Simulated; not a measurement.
# Si: does the functional matter for S of electrons?

Si in the cubic space group Fd3̄m, with a = 5.444 Å. The same cell, computed in the unnamed code with r²SCAN and PBEsol; rigid bands, constant relaxation time.

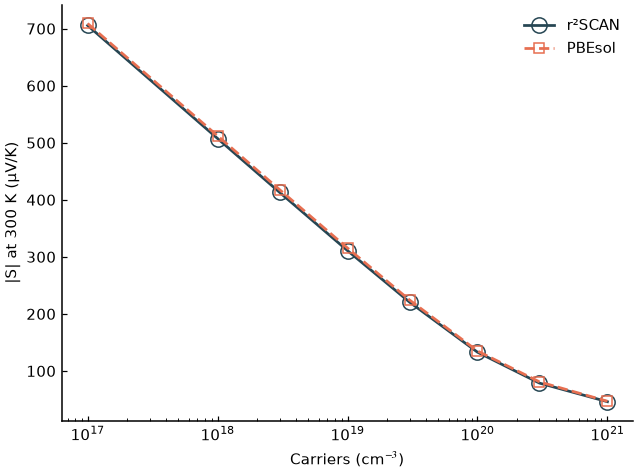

```
functional  gap (eV)  |S| at 10²⁰ cm⁻³ (µV/K)
    r²SCAN      0.77                      133
    PBEsol      0.47                      135
```

The gap ranges from 0.47 to 0.77 eV, but |S| of electrons at 10²⁰ cm⁻³ differs by only 2 µV/K: with one kind of carrier S depends on the shape of its own band edge, not on the gap.

Measured cost of this study's runs, whether or not they are used above (unnamed code, Si, 2 atoms), all on 4 threads of AMD EPYC (Zen 3), shared host:

| run | level | k-mesh | cutoff | dense mesh | runs | wall time |
| --- | --- | --- | --- | --- | --- | --- |
| SCF | r2SCAN | 6×6×6 | 500 eV | – | 1 | 1.5 s |
| cell relaxation | r2SCAN | 8×8×8 | 500 eV | – | 2 | 3.2 to 5.6 s each |
| SCF, dense-mesh levels and bands, from a saved state | r2SCAN | 8×8×8 | 500 eV | 18×18×18 | 1 | 3.8 s |
| SCF and states at listed k-points, from a saved state | r2SCAN | 8×8×8 | 500 eV | – | 3 | 1.6 to 2.5 s each |
| SCF | PBEsol | 8×8×8 | 420 eV | – | 1 | 1.1 s |
| SCF, dense-mesh levels and bands, from a saved state | PBEsol | 8×8×8 | 420 eV | 18×18×18 | 1 | 2.1 s |
| SCF and states at listed k-points, from a saved state | PBEsol | 8×8×8 | 420 eV | – | 3 | 1 to 1.7 s each |

Each time is that of one step. Some steps read the files of earlier runs, which need not all be listed here.
